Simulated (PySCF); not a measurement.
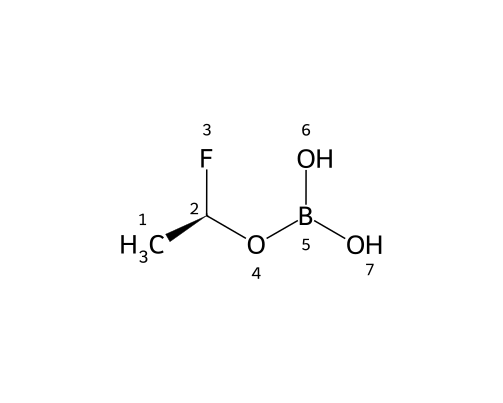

A structural formula, with wedges where it has stereocentres; small numbers name the atoms. The configuration is that of a computed structure (GFN2-xTB).

Question: What are the Cahn–Ingold–Prelog descriptors?

Answer: C2: R.

Question: Give a SMILES with the stereochemistry.

Answer: C[C@@H](F)OB(O)O

Cost: the PBE0/pcSseg-1 NMR shielding run behind this (13 atoms in its input) took 16 s of wall time on one thread (processor not recorded).
